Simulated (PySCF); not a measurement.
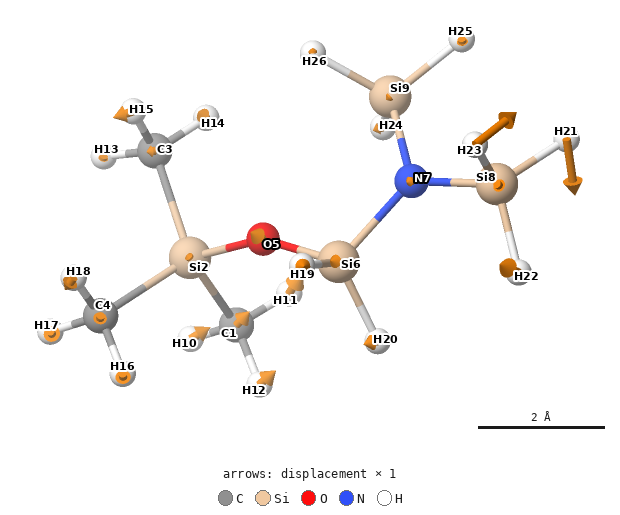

A relaxation of C$_{3}$H$_{17}$NOSi$_{4}$. The starting structure is drawn; orange arrows show the displacements, at their true length. The two geometries are superimposed by the best rigid fit.

The picture is a ball-and-stick view, seen at a tilt.

The start comes from GFN2-xTB.

All numbers below come from PySCF 2.14.0, density-fitted response routines, PBE0-D3(BJ)/def2-SVP geometry optimisation, gas phase. 

Which element moves most?

Answer. Hydrogen: up to 1.03 Å, against 0.34 Å for carbon.

Describe the change and its energy.

Answer. After 18 geometry steps the energy has fallen by 6.32 kcal/mol. The largest force component goes from 1.5 to 0.019 eV/Å. The largest moves after the best rigid fit, 1.03 Å, are those of H21 and H23. By element the largest moves are H 1.03 Å, C 0.34 Å, O 0.33 Å, Si 0.21 Å, N 0.11 Å. Among the contacts that change: Si2–O5 1.634 → 1.680 Å, O5–Si6 1.610 → 1.646 Å, Si2–C4 1.906 → 1.871 Å, Si6–H20 1.463 → 1.497 Å. Among the angles between lasting bonds that change: Si2–O5–Si6 156.2° → 147.6°, H19–Si6–H20 112.8° → 108.7°, N7–Si8–H21 108.1° → 111.9°. Among other motions, groups turn about N7–Si8 by about 30°, O5–Si6 by about 25°.

Timing: the PBE0-D3(BJ)/def2-SVP geometry optimisation behind this (26 atoms in its input) took 10 min of wall time on one thread (processor not recorded).
